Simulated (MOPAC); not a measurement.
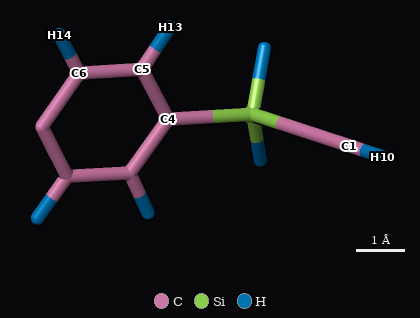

The structure (stick view, seen at a tilt; atoms are numbered from 1 in the order of the input). Bond lengths as drawn: C–C 1.20 to 1.41 Å, C–H 1.07 to 1.09 Å, C–Si 1.88 Å and H–Si 1.49 Å.

Energy and gradient calculation, with input and output: C8H7Si

C8H7Si, multiplicity 2, computed with AM1, unrestricted (MOPAC 23.2.5).

The geometry: force field.

Input (run.mop)
```
AM1 DOUBLET DISP BONDS 1SCF GRADIENTS THREADS=1 AUX(PRECISION=6)


C 3.568400 1 -0.326600 1 1.214800 1
C 2.709400 1 -0.567000 1 0.410500 1
Si 1.364100 1 -0.939800 1 -0.843700 1
C -0.261900 1 -0.132600 1 -0.339400 1
C -0.478700 1 1.241900 1 -0.549800 1
C -1.685900 1 1.837100 1 -0.174800 1
C -2.689400 1 1.073800 1 0.412900 1
C -2.491900 1 -0.286100 1 0.628900 1
C -1.287600 1 -0.889200 1 0.256900 1
H 4.329000 1 -0.112500 1 1.930500 1
H 1.763300 1 -0.425300 1 -2.179500 1
H 1.164400 1 -2.408900 1 -0.953000 1
H 0.288300 1 1.866700 1 -1.005900 1
H -1.848000 1 2.898500 1 -0.338200 1
H -3.280400 1 -0.874200 1 1.089500 1
H -1.163000 1 -1.955700 1 0.440400 1
```

Hardware: 1 thread of Arm Neoverse N1, 98 GiB of memory available, shared host.

Command:
```bash
mopac run.mop
```

The program's output
```
MOPAC v23.2.5
AM1 CALCULATION RESULTS

 *  AM1        - The AM1 Hamiltonian to be used
 *  DOUBLET    - SPIN STATE DEFINED AS A DOUBLET
 *  1SCF       - DO 1 SCF AND THEN STOP
 *  THREADS=1  - MULTI-THREADING NOT USED
 *  AUX        - OUTPUT AUXILIARY INFORMATION
 *  GRADIENTS  - ALL GRADIENTS TO BE PRINTED
 *  DISP       - PRINT DISPERSION AND HYDROGEN BOND ENERGIES
 *  BONDS      - FINAL BOND-ORDER MATRIX TO BE PRINTED
AM1 DOUBLET DISP BONDS 1SCF GRADIENTS THREADS=1 AUX(PRECISION=6)

   ATOM   CHEMICAL          X               Y               Z
  NUMBER   SYMBOL      (ANGSTROMS)     (ANGSTROMS)     (ANGSTROMS)

     1       C          3.56840000  *  -0.32660000  *   1.21480000  *
     2       C          2.70940000  *  -0.56700000  *   0.41050000  *
     3      Si          1.36410000  *  -0.93980000  *  -0.84370000  *
     4       C         -0.26190000  *  -0.13260000  *  -0.33940000  *
     5       C         -0.47870000  *   1.24190000  *  -0.54980000  *
     6       C         -1.68590000  *   1.83710000  *  -0.17480000  *
     7       C         -2.68940000  *   1.07380000  *   0.41290000  *
     8       C         -2.49190000  *  -0.28610000  *   0.62890000  *
     9       C         -1.28760000  *  -0.88920000  *   0.25690000  *
    10       H          4.32900000  *  -0.11250000  *   1.93050000  *
    11       H          1.76330000  *  -0.42530000  *  -2.17950000  *
    12       H          1.16440000  *  -2.40890000  *  -0.95300000  *
    13       H          0.28830000  *   1.86670000  *  -1.00590000  *
    14       H         -1.84800000  *   2.89850000  *  -0.33820000  *
    15       H         -3.28040000  *  -0.87420000  *   1.08950000  *
    16       H         -1.16300000  *  -1.95570000  *   0.44040000  *

          CARTESIAN COORDINATES

    NO.       ATOM           X           Y           Z

     1         C          3.5684     -0.3266      1.2148
     2         C          2.7094     -0.5670      0.4105
     3        Si          1.3641     -0.9398     -0.8437
     4         C         -0.2619     -0.1326     -0.3394
     5         C         -0.4787      1.2419     -0.5498
     6         C         -1.6859      1.8371     -0.1748
     7         C         -2.6894      1.0738      0.4129
     8         C         -2.4919     -0.2861      0.6289
     9         C         -1.2876     -0.8892      0.2569
    10         H          4.3290     -0.1125      1.9305
    11         H          1.7633     -0.4253     -2.1795
    12         H          1.1644     -2.4089     -0.9530
    13         H          0.2883      1.8667     -1.0059
    14         H         -1.8480      2.8985     -0.3382
    15         H         -3.2804     -0.8742      1.0895
    16         H         -1.1630     -1.9557      0.4404

           Empirical Formula: C8 H7 Si  =    16 atoms

      MOLECULAR POINT GROUP   :   C1

 DOUBLET STATE CALCULATION

          UHF CALCULATION, NO. OF ALPHA ELECTRONS =   22
                           NO. OF BETA  ELECTRONS =   21

 -------------------------------------------------------------------------------
 AM1 DOUBLET DISP BONDS 1SCF GRADIENTS THREADS=1 AUX(PRECISION=6)

     1SCF WAS SPECIFIED, SO BFGS WAS NOT USED
     SCF FIELD WAS ACHIEVED

                              AM1 CALCULATION

          FINAL HEAT OF FORMATION =        119.18215 KCAL/MOL =     498.65811 KJ/MOL

          TOTAL ENERGY            =     -27671.14742 KCAL/MOL = ELECTRONIC ENERGY + CORE-CORE REPULSION
          ENERGY OF ATOMS         =      27790.32957 KCAL/MOL
                              SUM =        119.18215 KCAL/MOL
          DISPERSION ENERGY       =          0.00000 KCAL/MOL
                              SUM =        119.18215 KCAL/MOL = FINAL HEAT OF FORMATION

          TOTAL ENERGY            =      -1199.93452 EV
          ELECTRONIC ENERGY       =      -5209.31586 EV
          CORE-CORE REPULSION     =       4009.38134 EV
          COSMO AREA              =        185.00 SQUARE ANGSTROMS
          COSMO VOLUME            =        185.13 CUBIC ANGSTROMS

          GRADIENT NORM           =        116.99580          =       29.24895 PER ATOM
          IONIZATION POTENTIAL    =          9.922327 EV
          ALPHA SOMO LUMO (EV)    =        -10.006  0.142
          BETA  SOMO LUMO (EV)    =         -9.922  0.122
          NO. OF ALPHA ELECTRONS  =         22
          NO. OF BETA  ELECTRONS  =         21
          MOLECULAR WEIGHT        =        131.2288         POINT GROUP:  C1

          MOLECULAR DIMENSIONS (Angstroms)

            Atom       Atom       Distance
            H    15    H    10     7.69353
            H    14    H    12     5.65015
            H    15    H    11     3.74770

          SCF CALCULATIONS        =          1

          WALL-CLOCK TIME         =      0.039 SECONDS
          COMPUTATION TIME        =      0.041 SECONDS

          LARGEST ATOMIC GRADIENTS

          Atom     Label                     Cartesian Gradients           Cartesian Coordinates       |Gradient|
                                           X          Y          Z        X          Y          Z

             7       C                 -58.406     29.034     18.098   -2.68940    1.07380    0.41290     67.689
             2       C                  39.696     11.714     38.374    2.70940   -0.56700    0.41050     56.440
             3      Si                  -6.287    -20.911    -37.008    1.36410   -0.93980   -0.84370     42.970
             6       C                  27.988     -9.708     -9.640   -1.68590    1.83710   -0.17480     31.153
             8       C                  25.344    -16.732     -6.919   -2.49190   -0.28610    0.62890     31.147
             5       C                   1.060     21.887     -5.316   -0.47870    1.24190   -0.54980     22.549
             9       C                 -13.129    -15.899      9.038   -1.28760   -0.88920    0.25690     22.513
             4       C                 -16.502      7.967      4.726   -0.26190   -0.13260   -0.33940     18.924
            14       H                   0.732    -12.076      2.373   -1.84800    2.89850   -0.33820     12.329
            15       H                   8.151      7.605     -5.063   -3.28040   -0.87420    1.08950     12.244

       FINAL  POINT  AND  DERIVATIVES

   PARAMETER     ATOM    TYPE            VALUE        GRADIENT
      1          1  C    CARTESIAN X     3.568400     -0.699164  KCAL/ANGSTROM
      2          1  C    CARTESIAN Y    -0.326600     -0.293011  KCAL/ANGSTROM
      3          1  C    CARTESIAN Z     1.214800     -0.993265  KCAL/ANGSTROM
      4          2  C    CARTESIAN X     2.709400     39.695697  KCAL/ANGSTROM
      5          2  C    CARTESIAN Y    -0.567000     11.713683  KCAL/ANGSTROM
      6          2  C    CARTESIAN Z     0.410500     38.373914  KCAL/ANGSTROM
      7          3 Si    CARTESIAN X     1.364100     -6.287039  KCAL/ANGSTROM
      8          3 Si    CARTESIAN Y    -0.939800    -20.911331  KCAL/ANGSTROM
      9          3 Si    CARTESIAN Z    -0.843700    -37.008170  KCAL/ANGSTROM
     10          4  C    CARTESIAN X    -0.261900    -16.501747  KCAL/ANGSTROM
     11          4  C    CARTESIAN Y    -0.132600      7.967321  KCAL/ANGSTROM
     12          4  C    CARTESIAN Z    -0.339400      4.726061  KCAL/ANGSTROM
     13          5  C    CARTESIAN X    -0.478700      1.059529  KCAL/ANGSTROM
     14          5  C    CARTESIAN Y     1.241900     21.887237  KCAL/ANGSTROM
     15          5  C    CARTESIAN Z    -0.549800     -5.316494  KCAL/ANGSTROM
     16          6  C    CARTESIAN X    -1.685900     27.988120  KCAL/ANGSTROM
     17          6  C    CARTESIAN Y     1.837100     -9.707537  KCAL/ANGSTROM
     18          6  C    CARTESIAN Z    -0.174800     -9.640309  KCAL/ANGSTROM
     19          7  C    CARTESIAN X    -2.689400    -58.406104  KCAL/ANGSTROM
     20          7  C    CARTESIAN Y     1.073800     29.033972  KCAL/ANGSTROM
     21          7  C    CARTESIAN Z     0.412900     18.098424  KCAL/ANGSTROM
     22          8  C    CARTESIAN X    -2.491900     25.343595  KCAL/ANGSTROM
     23          8  C    CARTESIAN Y    -0.286100    -16.731645  KCAL/ANGSTROM
     24          8  C    CARTESIAN Z     0.628900     -6.918718  KCAL/ANGSTROM
     25          9  C    CARTESIAN X    -1.287600    -13.129295  KCAL/ANGSTROM
     26          9  C    CARTESIAN Y    -0.889200    -15.899427  KCAL/ANGSTROM
     27          9  C    CARTESIAN Z     0.256900      9.038114  KCAL/ANGSTROM
     28         10  H    CARTESIAN X     4.329000      2.621031  KCAL/ANGSTROM
     29         10  H    CARTESIAN Y    -0.112500      0.808446  KCAL/ANGSTROM
     30         10  H    CARTESIAN Z     1.930500      2.613218  KCAL/ANGSTROM
     31         11  H    CARTESIAN X     1.763300      1.599940  KCAL/ANGSTROM
     32         11  H    CARTESIAN Y    -0.425300      2.998982  KCAL/ANGSTROM
     33         11  H    CARTESIAN Z    -2.179500    -10.967946  KCAL/ANGSTROM
     34         12  H    CARTESIAN X     1.164400     -2.452342  KCAL/ANGSTROM
     35         12  H    CARTESIAN Y    -2.408900    -11.296396  KCAL/ANGSTROM
     36         12  H    CARTESIAN Z    -0.953000     -2.425218  KCAL/ANGSTROM
     37         13  H    CARTESIAN X     0.288300     -7.237391  KCAL/ANGSTROM
     38         13  H    CARTESIAN Y     1.866700     -4.018577  KCAL/ANGSTROM
     39         13  H    CARTESIAN Z    -1.005900      4.004249  KCAL/ANGSTROM
     40         14  H    CARTESIAN X    -1.848000      0.732154  KCAL/ANGSTROM
     41         14  H    CARTESIAN Y     2.898500    -12.076253  KCAL/ANGSTROM
     42         14  H    CARTESIAN Z    -0.338200      2.373183  KCAL/ANGSTROM
     43         15  H    CARTESIAN X    -3.280400      8.151436  KCAL/ANGSTROM
     44         15  H    CARTESIAN Y    -0.874200      7.604569  KCAL/ANGSTROM
     45         15  H    CARTESIAN Z     1.089500     -5.062759  KCAL/ANGSTROM
     46         16  H    CARTESIAN X    -1.163000     -2.478422  KCAL/ANGSTROM
     47         16  H    CARTESIAN Y    -1.955700      8.919966  KCAL/ANGSTROM
     48         16  H    CARTESIAN Z     0.440400     -0.894284  KCAL/ANGSTROM

   ATOM   CHEMICAL          X               Y               Z
  NUMBER   SYMBOL      (ANGSTROMS)     (ANGSTROMS)     (ANGSTROMS)

     1       C          3.56840000  *  -0.32660000  *   1.21480000  *
     2       C          2.70940000  *  -0.56700000  *   0.41050000  *
     3      Si          1.36410000  *  -0.93980000  *  -0.84370000  *
     4       C         -0.26190000  *  -0.13260000  *  -0.33940000  *
     5       C         -0.47870000  *   1.24190000  *  -0.54980000  *
     6       C         -1.68590000  *   1.83710000  *  -0.17480000  *
     7       C         -2.68940000  *   1.07380000  *   0.41290000  *
     8       C         -2.49190000  *  -0.28610000  *   0.62890000  *
     9       C         -1.28760000  *  -0.88920000  *   0.25690000  *
    10       H          4.32900000  *  -0.11250000  *   1.93050000  *
    11       H          1.76330000  *  -0.42530000  *  -2.17950000  *
    12       H          1.16440000  *  -2.40890000  *  -0.95300000  *
    13       H          0.28830000  *   1.86670000  *  -1.00590000  *
    14       H         -1.84800000  *   2.89850000  *  -0.33820000  *
    15       H         -3.28040000  *  -0.87420000  *   1.08950000  *
    16       H         -1.16300000  *  -1.95570000  *   0.44040000  *

                             CARTESIAN COORDINATES

   1    C        3.568400000    -0.326600000     1.214800000
   2    C        2.709400000    -0.567000000     0.410500000
   3   Si        1.364100000    -0.939800000    -0.843700000
   4    C       -0.261900000    -0.132600000    -0.339400000
   5    C       -0.478700000     1.241900000    -0.549800000
   6    C       -1.685900000     1.837100000    -0.174800000
   7    C       -2.689400000     1.073800000     0.412900000
   8    C       -2.491900000    -0.286100000     0.628900000
   9    C       -1.287600000    -0.889200000     0.256900000
  10    H        4.329000000    -0.112500000     1.930500000
  11    H        1.763300000    -0.425300000    -2.179500000
  12    H        1.164400000    -2.408900000    -0.953000000
  13    H        0.288300000     1.866700000    -1.005900000
  14    H       -1.848000000     2.898500000    -0.338200000
  15    H       -3.280400000    -0.874200000     1.089500000
  16    H       -1.163000000    -1.955700000     0.440400000

           Empirical Formula: C8 H7 Si  =    16 atoms

      MOLECULAR POINT GROUP   :   C1

          ALPHA EIGENVALUES
 -39.13851 -32.66386 -31.67013 -30.94780 -23.37720 -22.68368 -20.00078 -17.56768
 -15.96170 -15.76524 -15.42578 -14.42264 -14.01222 -13.20536 -12.65212 -12.62411
 -12.14327 -11.29643 -11.04709 -10.49502 -10.14482 -10.00587   0.14194   0.55982
   1.14940   1.22000   1.59641   1.80570   2.32046   2.32593   2.74410   3.80926
   3.83644   4.29238   4.30661   4.34381   4.66415   4.88568   5.03266   5.33596
   5.41114   5.79975   6.71881

           BETA EIGENVALUES
 -38.94198 -32.66456 -31.61784 -30.51307 -23.28906 -22.11053 -20.01372 -17.44157
 -15.58451 -15.56723 -15.32380 -14.36505 -14.00650 -13.07935 -12.64236 -12.33914
 -12.04405 -11.15041 -11.05512 -10.10565  -9.92233   0.12161   0.53566   0.71209
   1.04653   1.22630   1.56785   1.78442   2.30175   2.32308   2.95063   3.93712
   3.93893   4.28603   4.34838   4.44670   4.76759   4.93394   5.23237   5.31905
   5.82494   5.92663   6.71749

              NET ATOMIC CHARGES AND DIPOLE CONTRIBUTIONS

  ATOM NO.   TYPE          CHARGE      No. of ELECS.   s-Pop       p-Pop
    1          C          -0.172072        4.1721     1.26974     2.90233
    2          C          -0.448719        4.4487     1.34494     3.10378
    3         Si           1.105469        2.8945     0.79333     2.10120
    4          C          -0.382177        4.3822     1.27510     3.10708
    5          C          -0.087128        4.0871     1.21907     2.86806
    6          C          -0.143979        4.1440     1.21639     2.92759
    7          C          -0.029368        4.0294     1.32913     2.70024
    8          C          -0.144106        4.1441     1.21641     2.92770
    9          C          -0.089214        4.0892     1.21935     2.86986
   10          H           0.212279        0.7877     0.78772
   11          H          -0.186312        1.1863     1.18631
   12          H          -0.187276        1.1873     1.18728
   13          H           0.135380        0.8646     0.86462
   14          H           0.140901        0.8591     0.85910
   15          H           0.140843        0.8592     0.85916
   16          H           0.135480        0.8645     0.86452
 DIPOLE           X         Y         Z       TOTAL
 POINT-CHG.     0.707    -0.873    -1.082     1.559
 HYBRID         0.111     0.558     0.963     1.119
 SUM            0.818    -0.315    -0.118     0.884

          ATOMIC ORBITAL ELECTRON POPULATIONS

     Atom    s        px        py        pz
    1  C   1.26974   0.96691   0.96925   0.96618
    2  C   1.34494   1.03810   1.02634   1.03933
    3 Si   0.79333   0.62535   0.76394   0.71191
    4  C   1.27510   1.08938   0.97803   1.03966
    5  C   1.21907   0.95181   0.93883   0.97743
    6  C   1.21639   0.91994   1.00555   1.00210
    7  C   1.32913   0.86530   0.89862   0.93632
    8  C   1.21641   0.97051   0.93948   1.01770
    9  C   1.21935   0.91703   0.98694   0.96590
   10  H   0.78772
   11  H   1.18631
   12  H   1.18728
   13  H   0.86462
   14  H   0.85910
   15  H   0.85916
   16  H   0.86452

                    (SZ)    =    0.500000
                    (S**2)  =    1.177920

          ATOMIC ORBITAL SPIN POPULATIONS

    Atom   Total    s     px     py     pz
         Atomic
    1  C  0.0138  0.001  0.004  0.006  0.004
    2  C -0.0204 -0.004 -0.006 -0.005 -0.005
    3 Si  0.0531  0.011  0.024  0.009  0.009
    4  C -0.4470 -0.029 -0.082 -0.050 -0.286
    5  C  0.4561  0.033  0.097  0.050  0.276
    6  C -0.4445 -0.024 -0.077 -0.048 -0.295
    7  C  1.3711  0.206  0.585  0.195  0.385
    8  C -0.4447 -0.024 -0.082 -0.042 -0.297
    9  C  0.4560  0.033  0.100  0.046  0.276
   10  H -0.0011 -0.001
   11  H -0.0086 -0.009
   12  H -0.0047 -0.005
   13  H -0.0177 -0.018
   14  H  0.0282  0.028
   15  H  0.0282  0.028
   16  H -0.0177 -0.018

          BONDING CONTRIBUTION OF EACH ALPHA M.O.

  0.8397  0.8523  0.8558  0.7881  0.9275  0.8440  0.8631  0.9500  0.8938  1.0723
  1.0037  1.0539  0.9808  0.9388  0.9914  0.8763  1.0631  0.8762  0.9812  0.7024
  0.8572  0.8922 -0.9076 -0.8625 -0.9271 -0.9701 -0.8556 -0.9721 -0.9736 -0.9615
 -0.9269 -0.9326 -1.0096 -1.0121 -1.0530 -0.9769 -0.9775 -0.9472 -0.9969 -0.9930
 -0.9290 -0.9774 -0.9415

          BONDING CONTRIBUTION OF EACH BETA  M.O.

  0.8581  0.8513  0.8668  0.8553  0.9423  0.9356  0.8575  1.0042  1.0839  1.0019
  1.0244  1.0585  0.9570  0.9403  0.9880  1.0300  1.0718  0.9831  0.9787  0.8415
  0.8106 -0.3390 -0.8657 -0.7889 -0.8652 -0.9681 -0.8636 -0.9592 -0.9531 -0.9734
 -0.8922 -0.9992 -0.9319 -0.9924 -0.9777 -1.0432 -0.9140 -0.9344 -0.9394 -0.9540
 -0.9376 -0.9063 -0.9419

            (VALENCIES)   BOND ORDERS

     1  C     (3.904)     2  C 2.935    10  H 0.922     3 Si 0.016    11  H 0.010    12  H 0.010

     2  C     (3.789)     1  C 2.935     3 Si 0.822    10  H 0.022

     3 Si     (3.648)    12  H 0.947    11  H 0.945     4  C 0.867     2  C 0.822     1  C 0.016    10  H 0.011

     4  C     (3.852)     9  C 1.357     5  C 1.357     3 Si 0.867     7  C 0.076

     5  C     (3.933)     6  C 1.363     4  C 1.357    13  H 0.946     8  C 0.078

     6  C     (3.935)     5  C 1.363     7  C 1.333    14  H 0.945     9  C 0.078     8  C 0.011

     7  C     (3.830)     8  C 1.333     6  C 1.333     4  C 0.076

     8  C     (3.935)     9  C 1.362     7  C 1.333    15  H 0.945     5  C 0.078     6  C 0.011

     9  C     (3.933)     8  C 1.362     4  C 1.357    16  H 0.945     6  C 0.078

    10  H     (0.955)     1  C 0.922     2  C 0.022     3 Si 0.011

    11  H     (0.965)     3 Si 0.945     1  C 0.010

    12  H     (0.965)     3 Si 0.947     1  C 0.010

    13  H     (0.982)     5  C 0.946

    14  H     (0.980)     6  C 0.945

    15  H     (0.980)     8  C 0.945

    16  H     (0.982)     9  C 0.945

 *                    *
 * JOB ENDED NORMALLY *
 *                    *

 TOTAL JOB TIME:             0.05 SECONDS

 == MOPAC DONE ==
```

Results in brief

```tsv
quantity	value
outcome	converged
total energy	−44.096780 hartree
dispersion energy	0.000000 hartree
heat of formation	119.18 kcal/mol
basis functions	43
largest force	2.935 eV/Å
⟨S²⟩	1.178
dipole moment	0.88 D
peak memory	0.076 GiB
```

Remarks

Also noted for this run: spin contamination. ⟨S²⟩ is 1.18 against 0.75 for a pure state: the solution is spin-contaminated. MOPAC's energies along a path are heats of formation.
